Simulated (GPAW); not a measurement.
**Hf2CCl2 MXene monolayer in an electric field**

Aim: the dipole that a field along the normal induces in Hf2CCl2 MXene monolayer.

Method: GPAW, PAW setups; layer in a repeated cell with vacuum, relaxation of atoms and in-plane cell, in the first sound run; inputs show where later runs differ, in GPAW 26.7.0.

**1. The structure**

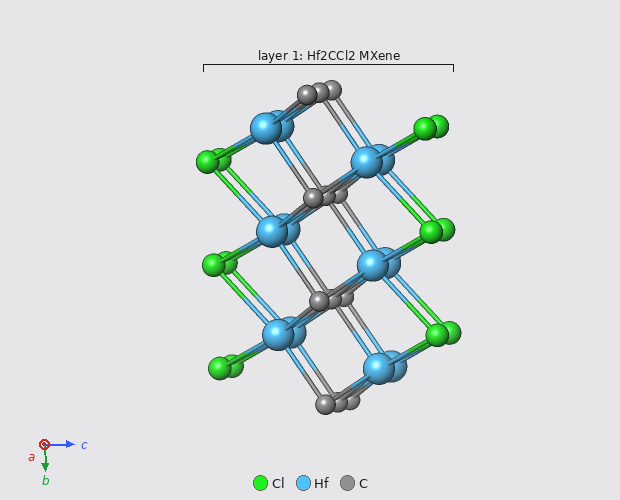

Start, viewed from the side, with the c axis across the page; chlorine green, hafnium blue, carbon grey. 2×3×1 cells are drawn. Some periodic images of atoms are drawn too.

The cell holds 5 atoms: 2 Cl, 2 Hf and 1 C. Cell: a = 3.289 Å, b = 3.289 Å, c = 20.133 Å, α = 90.0°, β = 90.0°, γ = 120.0°. Vacuum lies along c.

**2. Relaxing the atoms**

The atoms are relaxed first, since the surface dipole, and with it the work function, follows the positions of the outer layers.

Input file run.py:

```python
import json
import numpy as np
from ase import Atoms
from ase.filters import FrechetCellFilter
from ase.optimize import BFGS
from gpaw import GPAW, PW

slab = Atoms(
    ['Cl', 'Hf', 'C', 'Hf', 'Cl'],
    positions=[
        [-0.00000, 1.89891, 7.00000],
        [1.64450, 0.94945, 8.76867],
        [0.00000, 0.00000, 10.06642],
        [-0.00000, 1.89891, 11.36417],
        [1.64450, 0.94945, 13.13284]],
    cell=[[3.289, 0.0, 0.0], [-1.6445, 2.84836, 0.0], [0.0, 0.0, 20.1328]],
    pbc=[True, True, True])

slab.calc = GPAW(mode=PW(600), xc='PBE', kpts={'size': (12, 12, 1), 'gamma': True},
                 occupations={'name': 'fermi-dirac', 'width': 0.05}, nbands='160%',
                 convergence={'density': 1e-05}, maxiter=200,
                 symmetry={'tolerance': 1e-3}, txt='slab.txt')
result = {}
# The in-plane cell is free; stress needs a cell that repeats along all three vectors
path = []
opt = BFGS(FrechetCellFilter(slab, mask=[1, 1, 0, 0, 0, 1]), maxstep=0.2)
opt.attach(lambda: path.append((slab.get_potential_energy(), slab.positions.tolist(), slab.get_forces().tolist())))
result['relaxed'] = bool(opt.run(fmax=0.02, steps=45))
result['path'] = path
result['cell'] = slab.cell.tolist()
print('in-plane lattice', slab.cell.cellpar().round(4)[[0, 1, 5]])
energy = slab.get_potential_energy()
fermi = slab.calc.get_fermi_level()
v = slab.calc.get_electrostatic_potential().mean((0, 1)) - fermi
n = slab.calc.get_pseudo_density().mean((0, 1))
L = slab.cell[2, 2]
z = np.arange(len(v)) * L / len(v)
low, high = slab.positions[:, 2].min(), slab.positions[:, 2].max()
below, above = np.interp([low - 4.8, high + 4.8], z, v)
slopes = [np.interp(x, z, np.gradient(v, z)) for x in (low - 4.8, high + 4.8)]
eps = np.array([[slab.calc.get_eigenvalues(k, s) for k in range(len(slab.calc.get_ibz_k_points()))]
                for s in range(slab.calc.get_number_of_spins())]) - fermi
top, bottom = eps[eps < 0].max(), eps[eps > 0].min()
dipole = slab.get_dipole_moment()[2]
print(f'energy {energy:.4f} eV, Fermi level {fermi:.4f} eV, dipole {dipole:.5f} e A')
print(f'potential 4.8 A off the faces, from the Fermi level: lower {below:.4f} eV, upper {above:.4f} eV')
print(f'slope of the potential there: lower {slopes[0]:.5f}, upper {slopes[1]:.5f} eV/A')
print(f'nearest levels on the mesh: {top:.4f} and {bottom:.4f} eV')
print('magnetic moment', round(slab.get_magnetic_moment(), 3))
result.update(energy=energy, fermi=fermi, dipole=dipole, below=below, above=above, slopes=slopes, edges=[top, bottom],
              z=z.tolist(), v=v.tolist(), n=n.tolist(), positions=slab.positions.tolist(),
              forces=slab.get_forces(apply_constraint=False).tolist(), moments=slab.get_magnetic_moments().tolist())
json.dump(result, open('result.json', 'w'))
```

On the command line:

```sh
> OMP_NUM_THREADS=1 OPENBLAS_NUM_THREADS=1 python run.py
```

The log of the run:

```text
Step          Energy          fmax
BFGS:    0      -34.772404        2.005796
BFGS:    1      -34.882645        1.238795
BFGS:    2      -34.986334        0.649906
BFGS:    3      -35.009228        0.580006
BFGS:    4      -35.048809        0.580957
BFGS:    5      -35.103543        0.471414
BFGS:    6      -35.120538        0.306823
BFGS:    7      -35.125512        0.191525
BFGS:    8      -35.128902        0.206344
BFGS:    9      -35.132413        0.190601
BFGS:   10      -35.133713        0.074907
BFGS:   11      -35.133886        0.008231
in-plane lattice [  3.4089   3.4089 120.    ]
energy -35.1305 eV, Fermi level 1.7040 eV, dipole 0.00053 e A
potential 4.8 A off the faces, from the Fermi level: lower 3.9050 eV, upper 3.9023 eV
slope of the potential there: lower 0.00061, upper 0.00058 eV/A
nearest levels on the mesh: -0.1914 and 0.0462 eV
magnetic moment 0.0
```

Wall time 6.5 min (1 thread of AMD EPYC 9R14 (Zen 4), shared host); peak memory 0.72 GiB.

This step gave:

| Quantity | Value |
| --- | --- |
| dipole along the normal | 5.28e-4 e·Å |
| levels nearest the Fermi level on the mesh | -0.1914, 0.04618 eV from the Fermi level |

The electrostatic potential energy of an electron (without an applied field's), less the Fermi level, planar mean oscillates, so the rows of the table below give means over windows of 1.76 Å about each position, cut where the curve ends. Its maxima inside the range that stand out by 2 % of the span (Å: eV): 7.9: -4.40, 9.6: -8.65, 10.5: -8.65, 12.2: -4.40. Its minima: 7.1: -17.3, 8.9: -20.4, 10.1: -11.5, 11.2: -20.4, 13.0: -17.3.

Electrostatic potential energy of an electron (without an applied field's), less the Fermi level, planar mean against z; means over each step:

| z (Å) | electrostatic potential energy of an electron (without an applied field's), less the Fermi level, planar mean (eV) |
| --- | --- |
| 0.88 | 3.90 |
| 2.64 | 3.91 |
| 4.40 | 3.89 |
| 6.16 | -0.997 |
| 7.92 | -10.8 |
| 9.68 | -12.4 |
| 11.44 | -12.9 |
| 13.20 | -7.35 |
| 14.96 | 3.69 |
| 16.72 | 3.90 |
| 18.48 | 3.90 |

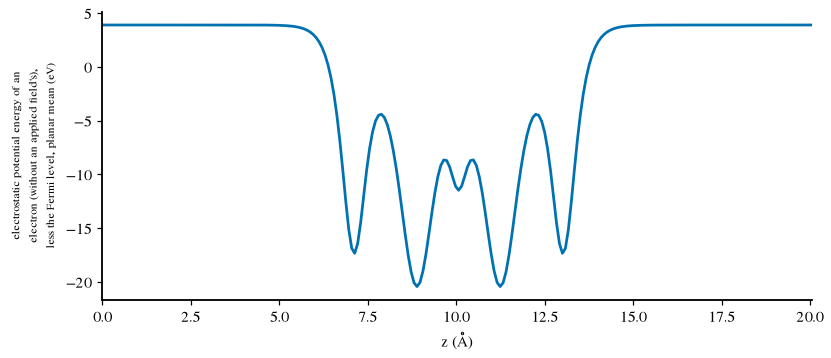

Electrostatic potential energy of an electron (without an applied field's), less the Fermi level, planar mean, plotted against z.

The pseudo valence density, planar mean oscillates, so the rows of the table below give means over windows of 1.51 Å about each position, cut where the curve ends. Its maxima inside the range that stand out by 2 % of the span (Å: e/Å³): 7.4: 0.503, 8.9: 1.06, 11.2: 1.06, 12.8: 0.503. Its minima: 8.1: 0.301, 10.1: 0.520, 12.1: 0.301.

Table of pseudo valence density, planar mean by z; means over each step:

```
z (Å)  pseudo valence density, planar mean (e/Å³)
 3.78                                      9.1e-5
 5.29                                      0.0151
 6.80                                       0.363
 8.31                                       0.585
 9.82                                       0.594
11.33                                       0.707
12.84                                       0.422
14.35                                      0.0767
15.86                                      4.8e-4
17.37                                      3.7e-6
```

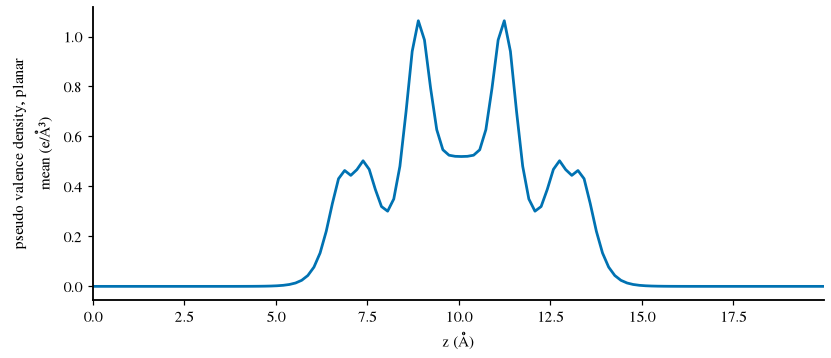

Pseudo valence density, planar mean against z.

The relaxation lowered the energy of the cell by 0.364 eV (energies extrapolated to zero smearing; the optimiser's log prints free energies). The largest force left on a free atom is 0.0082 eV/Å.

**3. The slab's potential**

The work function is the vacuum plateau of the electrostatic potential less the Fermi level; a dipole layer lets the two faces have plateaus of their own.

This step: GPAW, PAW setups; slab in vacuum (GPAW 26.7.0).

The cell differs from the one that the last finished run ended in (c 20.133 → 19.919 Å).

run.py: that of step 2 with these lines changed.

```diff
@@ -3,4 +3,2 @@
 from ase import Atoms
-from ase.filters import FrechetCellFilter
-from ase.optimize import BFGS
 from gpaw import GPAW, PW
@@ -10,23 +8,16 @@
     positions=[
-        [-0.00000, 1.89891, 7.00000],
-        [1.64450, 0.94945, 8.76867],
-        [0.00000, 0.00000, 10.06642],
-        [-0.00000, 1.89891, 11.36417],
-        [1.64450, 0.94945, 13.13284]],
-    cell=[[3.289, 0.0, 0.0], [-1.6445, 2.84836, 0.0], [0.0, 0.0, 20.1328]],
-    pbc=[True, True, True])
+        [-0.00000, 1.96813, 7.00000],
+        [1.70444, 0.98406, 8.79013],
+        [-0.00000, -0.00000, 9.95976],
+        [-0.00000, 1.96813, 11.12939],
+        [1.70444, 0.98406, 12.91952]],
+    cell=[[3.40889, -0.0, 0.0], [-1.70444, 2.95218, 0.0], [0.0, 0.0, 19.9195]],
+    pbc=[True, True, False])
 
-slab.calc = GPAW(mode=PW(600), xc='PBE', kpts={'size': (12, 12, 1), 'gamma': True},
+slab.calc = GPAW(mode=PW(500), xc='PBE', kpts={'size': (12, 12, 1), 'gamma': True},
                  occupations={'name': 'fermi-dirac', 'width': 0.05}, nbands='160%',
                  convergence={'density': 1e-05}, maxiter=200,
+                 poissonsolver={'dipolelayer': 'xy'},
                  symmetry={'tolerance': 1e-3}, txt='slab.txt')
 result = {}
-# The in-plane cell is free; stress needs a cell that repeats along all three vectors
-path = []
-opt = BFGS(FrechetCellFilter(slab, mask=[1, 1, 0, 0, 0, 1]), maxstep=0.2)
-opt.attach(lambda: path.append((slab.get_potential_energy(), slab.positions.tolist(), slab.get_forces().tolist())))
-result['relaxed'] = bool(opt.run(fmax=0.02, steps=45))
-result['path'] = path
-result['cell'] = slab.cell.tolist()
-print('in-plane lattice', slab.cell.cellpar().round(4)[[0, 1, 5]])
 energy = slab.get_potential_energy()
```

The log of the run:

```text
energy -35.1056 eV, Fermi level 1.7639 eV, dipole 0.00021 e A
potential 4.8 A off the faces, from the Fermi level: lower 3.9070 eV, upper 3.9010 eV
slope of the potential there: lower 0.00003, upper -0.00003 eV/A
nearest levels on the mesh: -0.1914 and 0.0462 eV
magnetic moment 0.0
```

It took 42 s on 1 thread; peak memory 0.27 GiB.

Numbers from this step:

```yaml
dipole_along_the_normal: 2.07e-4 e·Å
levels_nearest_the_fermi_level_on_the_mesh: -0.1914, 0.04616 eV from the Fermi level
upper_work_function: 3.901 eV
lower_work_function: 3.907 eV
```

The electrostatic potential energy of an electron (without an applied field's), less the Fermi level, planar mean oscillates, so the rows of the table below give means over windows of 1.8 Å about each position, cut where the curve ends. Its maxima inside the range that stand out by 2 % of the span (Å: eV): 7.8: -4.40, 9.6: -8.61, 10.3: -8.61, 12.1: -4.40. Its minima: 7.0: -17.3, 8.8: -20.4, 10.0: -11.5, 11.1: -20.4, 12.9: -17.3.

Table of electrostatic potential energy of an electron (without an applied field's), less the Fermi level, planar mean by z; means over each step:

```
z (Å)  electrostatic potential energy of an electron (without an applied field's), less the Fermi level, planar mean (eV)
 0.90                                                                                                                3.91
 2.70                                                                                                                3.91
 4.50                                                                                                                3.88
 6.30                                                                                                               -3.87
 8.10                                                                                                               -11.5
 9.90                                                                                                               -11.1
11.70                                                                                                               -11.8
13.50                                                                                                               -4.95
15.30                                                                                                                3.85
17.10                                                                                                                3.90
18.90                                                                                                                3.90
```

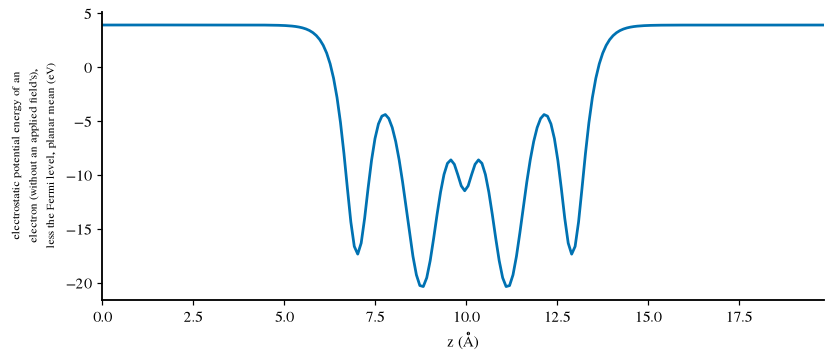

Electrostatic potential energy of an electron (without an applied field's), less the Fermi level, planar mean, plotted against z.

The pseudo valence density, planar mean oscillates, so the rows of the table below give means over windows of 1.52 Å about each position, cut where the curve ends. Its maxima inside the range that stand out by 2 % of the span (Å: e/Å³): 7.2: 0.495, 8.7: 1.04, 11.2: 1.04, 12.7: 0.495. Its minima: 8.0: 0.303, 10.1: 0.520, 12.0: 0.303.

Pseudo valence density, planar mean against z; means over each step:

```
z (Å)  pseudo valence density, planar mean (e/Å³)
 2.28                                      1.2e-6
 3.80                                      1.4e-4
 5.32                                      0.0252
 6.84                                       0.394
 8.36                                       0.634
 9.88                                       0.563
11.40                                       0.671
12.92                                       0.414
14.44                                      0.0428
15.96                                      2.5e-4
17.48                                      1.9e-6
```

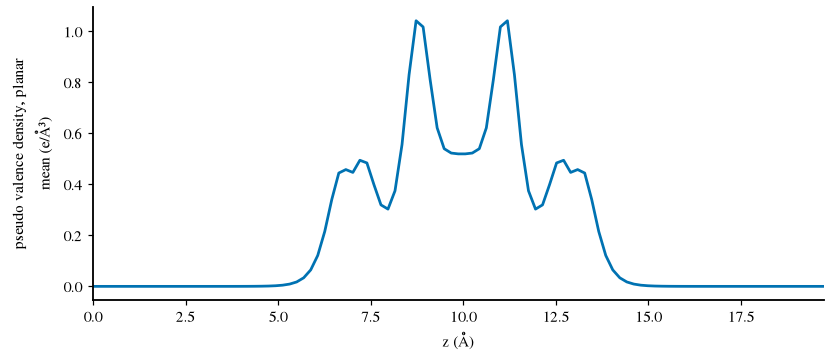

Pseudo valence density, planar mean against z.

The potential is flat to 2.9e-5 eV/Å where it is read, so the vacuum is wide enough.

**4. In a field**

A uniform field along the normal polarises the slab; the atoms stay fixed, so this is the electronic response alone.

run.py: that of step 3 with these lines changed.

```diff
@@ -4,2 +4,3 @@
 from gpaw import GPAW, PW
+from gpaw.external import ConstantElectricField
 
@@ -20,2 +21,3 @@
                  poissonsolver={'dipolelayer': 'xy'},
+                 external=ConstantElectricField(-0.2, [0, 0, 1]),
                  symmetry={'tolerance': 1e-3}, txt='slab.txt')
```

The log of the run:

```text
energy -35.1135 eV, Fermi level 1.7627 eV, dipole -0.07929 e A
potential 4.8 A off the faces, from the Fermi level: lower 3.1932 eV, upper 4.6188 eV
slope of the potential there: lower 0.00003, upper -0.00002 eV/A
nearest levels on the mesh: -0.1914 and 0.0462 eV
magnetic moment 0.0
```

Elapsed: 2.6 min, on 1 thread; peak memory 0.56 GiB.

This step gave:

```yaml
dipole_along_the_normal: -0.07929 e·Å
levels_nearest_the_fermi_level_on_the_mesh: -0.1914, 0.04619 eV from the Fermi level
potential_below_the_slab_the_applied_field_s_own_ramp_left_out: 3.193 eV from the Fermi level
potential_above_the_slab_the_applied_field_s_own_ramp_left_out: 4.619 eV from the Fermi level
```

The electrostatic potential energy of an electron (without an applied field's), less the Fermi level, planar mean oscillates, so the rows of the table below give means over windows of 1.8 Å about each position, cut where the curve ends. Its maxima inside the range that stand out by 2 % of the span (Å: eV): 7.8: -4.80, 9.6: -8.68, 10.3: -8.53, 12.1: -4.00, 18.0: 4.62. Its minima: 7.0: -17.9, 8.8: -20.6, 10.0: -11.5, 11.1: -20.1, 12.9: -16.8.

The electrostatic potential energy of an electron (without an applied field's), less the Fermi level, planar mean by z; means over each step:

```csv
z (Å),"electrostatic potential energy of an electron (without an applied field's), less the Fermi level, planar mean (eV)"
0.90,3.27
2.70,3.19
4.50,3.16
6.30,-4.50
8.10,-11.8
9.90,-11.1
11.70,-11.4
13.50,-4.33
15.30,4.57
17.10,4.62
18.90,4.58
```

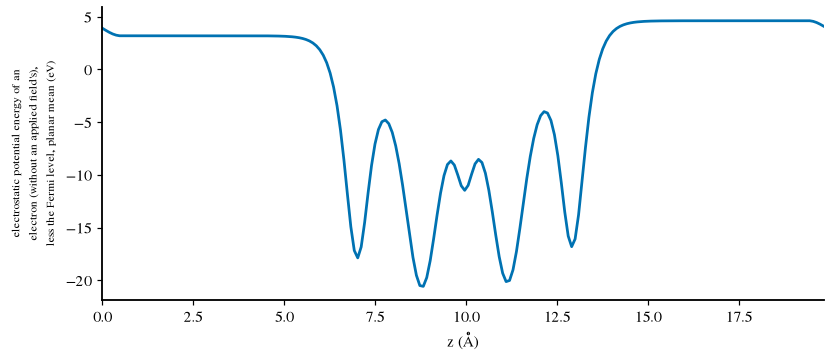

Electrostatic potential energy of an electron (without an applied field's), less the Fermi level, planar mean against z.

Force by atom:

| atom | x (eV/Å) | y (eV/Å) | z (eV/Å) | size |
| --- | --- | --- | --- | --- |
| Cl1 | 0.0000 | 0.0000 | 0.0306 | 0.0306 |
| Hf2 | 0.0001 | 0.0000 | -0.0369 | 0.0369 |
| C3 | -0.0001 | 0.0001 | 0.0154 | 0.0154 |
| Hf4 | 0.0000 | -0.0001 | -0.0523 | 0.0523 |
| Cl5 | 0.0000 | 0.0000 | 0.0430 | 0.0430 |

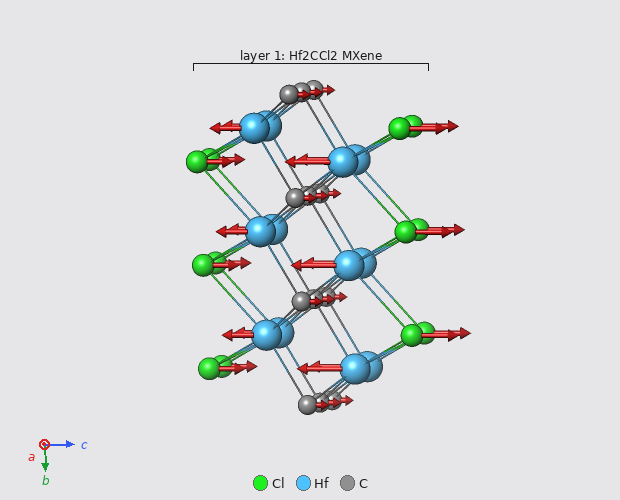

Force as arrows, the longest 0.0523 eV/Å. 2×3×1 cells are drawn. Some periodic images of atoms are drawn too.

The dipole is now -0.0793 e Å, against 2.1e-4 in the run without a field.

**5. In a field**

run.py: that of step 4 with these lines changed.

```diff
@@ -21,3 +21,3 @@
                  poissonsolver={'dipolelayer': 'xy'},
-                 external=ConstantElectricField(-0.2, [0, 0, 1]),
+                 external=ConstantElectricField(-0.1, [0, 0, 1]),
                  symmetry={'tolerance': 1e-3}, txt='slab.txt')
```

The log of the run:

```text
energy -35.1076 eV, Fermi level 1.7636 eV, dipole -0.03964 e A
potential 4.8 A off the faces, from the Fermi level: lower 3.5481 eV, upper 4.2609 eV
slope of the potential there: lower 0.00003, upper -0.00003 eV/A
nearest levels on the mesh: -0.1914 and 0.0462 eV
magnetic moment 0.0
```

It took 2.4 min on 1 thread; peak memory 0.56 GiB.

Numbers from this step:

| Quantity | Value |
| --- | --- |
| dipole along the normal | -0.03964 e·Å |
| levels nearest the Fermi level on the mesh | -0.1914, 0.04618 eV from the Fermi level |
| potential below the slab, the applied field's own ramp left out | 3.548 eV from the Fermi level |
| potential above the slab, the applied field's own ramp left out | 4.261 eV from the Fermi level |

The electrostatic potential energy of an electron (without an applied field's), less the Fermi level, planar mean oscillates, so the rows of the table below give means over windows of 1.8 Å about each position, cut where the curve ends. Its maxima inside the range that stand out by 2 % of the span (Å: eV): 7.8: -4.60, 9.6: -8.64, 10.3: -8.57, 12.1: -4.20. Its minima: 7.0: -17.6, 8.8: -20.5, 10.0: -11.5, 11.1: -20.2, 12.9: -17.1.

Electrostatic potential energy of an electron (without an applied field's), less the Fermi level, planar mean against z; means over each step:

```csv
z (Å),"electrostatic potential energy of an electron (without an applied field's), less the Fermi level, planar mean (eV)"
0.90,3.59
2.70,3.55
4.50,3.52
6.30,-4.19
8.10,-11.6
9.90,-11.1
11.70,-11.6
13.50,-4.64
15.30,4.21
17.10,4.26
18.90,4.24
```

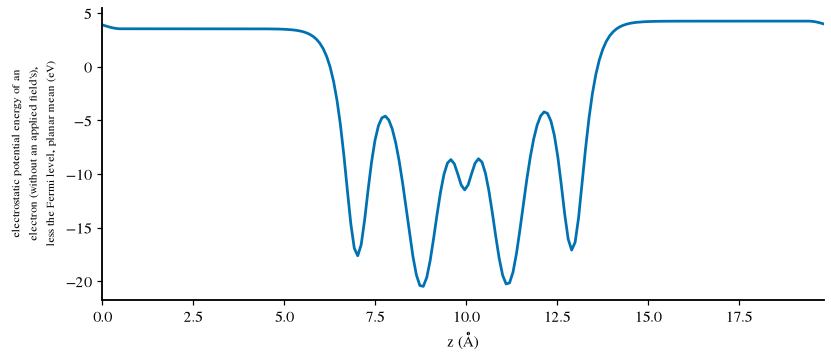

Electrostatic potential energy of an electron (without an applied field's), less the Fermi level, planar mean against z.

The dipole is now -0.0396 e Å, against 2.1e-4 in the run without a field.

**6. Field on**

run.py: that of step 5 with these lines changed.

```diff
@@ -21,3 +21,3 @@
                  poissonsolver={'dipolelayer': 'xy'},
-                 external=ConstantElectricField(-0.1, [0, 0, 1]),
+                 external=ConstantElectricField(-0.05, [0, 0, 1]),
                  symmetry={'tolerance': 1e-3}, txt='slab.txt')
```

The log of the run:

```text
energy -35.1061 eV, Fermi level 1.7638 eV, dipole -0.01982 e A
potential 4.8 A off the faces, from the Fermi level: lower 3.7259 eV, upper 4.0823 eV
slope of the potential there: lower 0.00003, upper -0.00003 eV/A
nearest levels on the mesh: -0.1914 and 0.0462 eV
magnetic moment 0.0
```

Elapsed: 2.4 min, on 1 thread; peak memory 0.56 GiB.

**7. In a field**

run.py: that of step 6 with these lines changed.

```diff
@@ -21,3 +21,3 @@
                  poissonsolver={'dipolelayer': 'xy'},
-                 external=ConstantElectricField(-0.05, [0, 0, 1]),
+                 external=ConstantElectricField(0.05, [0, 0, 1]),
                  symmetry={'tolerance': 1e-3}, txt='slab.txt')
```

The log of the run:

```text
energy -35.1061 eV, Fermi level 1.7638 eV, dipole 0.01982 e A
potential 4.8 A off the faces, from the Fermi level: lower 4.0823 eV, upper 3.7259 eV
slope of the potential there: lower 0.00003, upper -0.00003 eV/A
nearest levels on the mesh: -0.1914 and 0.0462 eV
magnetic moment 0.0
```

It took 2.4 min on 1 thread; peak memory 0.56 GiB.

**8. In a field**

run.py: that of step 7 with these lines changed.

```diff
@@ -21,3 +21,3 @@
                  poissonsolver={'dipolelayer': 'xy'},
-                 external=ConstantElectricField(0.05, [0, 0, 1]),
+                 external=ConstantElectricField(0.1, [0, 0, 1]),
                  symmetry={'tolerance': 1e-3}, txt='slab.txt')
```

The log of the run:

```text
energy -35.1076 eV, Fermi level 1.7636 eV, dipole 0.03964 e A
potential 4.8 A off the faces, from the Fermi level: lower 4.2609 eV, upper 3.5481 eV
slope of the potential there: lower 0.00003, upper -0.00003 eV/A
nearest levels on the mesh: -0.1914 and 0.0462 eV
magnetic moment 0.0
```

The job ended after 2.4 min (1 thread; peak memory 0.56 GiB).

The dipole is now 0.0396 e Å, against 2.1e-4 in the run without a field.

[end of part 1 of 2]

[Logs are printed without paths, hosts, clocks, repeated set-up lines and the standing remarks that a program may print on its own settings, such as how far it seeks lower states.]

[Hosts, paths, dates, database ids (printed as entryN), source tags and the programs' standing remarks are cut or masked in the printed files.]
